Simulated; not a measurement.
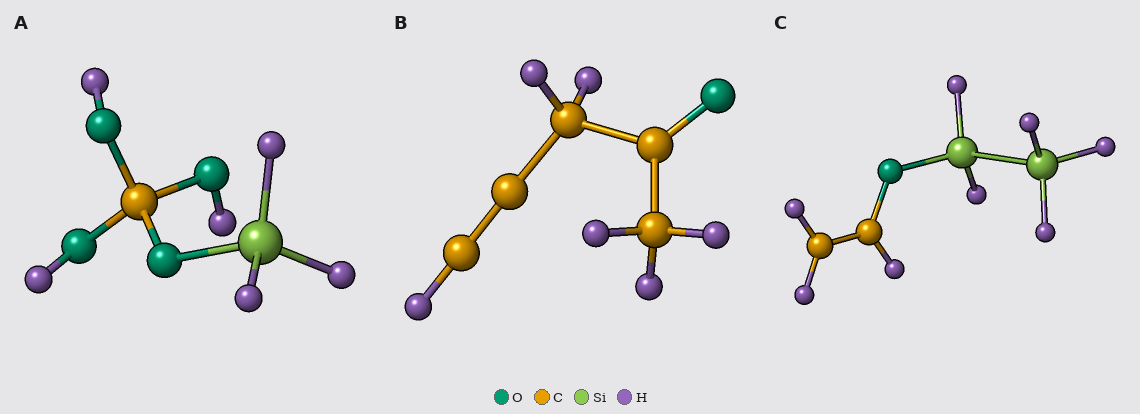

```sh
dft run in.yaml --threads 4 --pin off --events-out ev --progress --plain --max-ram 10444MiB
```

```yaml
crystal:
  periodic: [false, false, false]
  atoms:
    - {symbol: C, position_ang: [-1.513725, 2.042312, 1.033563]}
    - {symbol: C, position_ang: [-0.908551, 1.371412, 0.066262]}
    - {symbol: O, position_ang: [0.415179, 1.084767, 0.089024]}
    - {symbol: Si, position_ang: [1.139778, -0.091944, -0.832768]}
    - {symbol: Si, position_ang: [0.733711, -2.233540, 0.033038]}
    - {symbol: H, position_ang: [-2.568135, 2.264988, 0.950166]}
    - {symbol: H, position_ang: [-0.973035, 2.382317, 1.907845]}
    - {symbol: H, position_ang: [-1.448298, 1.030590, -0.817441]}
    - {symbol: H, position_ang: [2.586447, 0.233506, -0.824064]}
    - {symbol: H, position_ang: [0.617793, -0.007539, -2.227914]}
    - {symbol: H, position_ang: [1.411834, -3.244937, -0.823845]}
    - {symbol: H, position_ang: [-0.726930, -2.516821, 0.039991]}
    - {symbol: H, position_ang: [1.254334, -2.349710, 1.420941]}
basis:
  gaussian: {orbitals: def2-TZVPP}
hamiltonian: {xc: {name: wB97M-V}}
output: {forces: true, orbitals: {seedname: orbitals}}
```

> Which panel shows the molecule in this file?

C. The file holds C2H8OSi2, `C=CO[SiH2][SiH3]`.

Time and hardware: 3 timed runs behind this (inputs of 12 to 13 atoms) took 11 to 15 s of wall time each, on 4 threads of various Arm Neoverse and Intel Xeon processors. For example: wB97M-V/def2-TZVPP single point, 15 s. The hosts were shared, so the times are rough. The program was a development build.
